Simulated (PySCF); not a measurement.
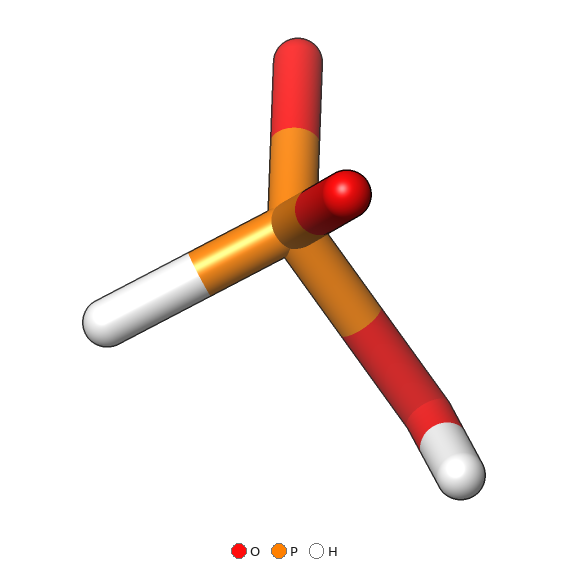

The species has charge −1 and is a spin singlet. The geometry was computed by an optimisation with GFN2-xTB. No frequency run is at hand to confirm it as a minimum. Method: ωB97X-D/def2-SVPD, gas phase (PySCF 2.14.0).

**What is the mean static polarisability?**

42.1 bohr³.

**Estimate the HOMO energy (Kohn–Sham orbital).**

−4.43 eV.

The geometry is semi-empirical. Around P such bond lengths and angles can be off by a tenth of an ångström or more and by several degrees, and values that hang on the shape move with them.

The TDDFT wB97X-D/def2-SVPD run behind this (6 atoms in its input) took 14 s of wall time on one thread (processor not recorded).
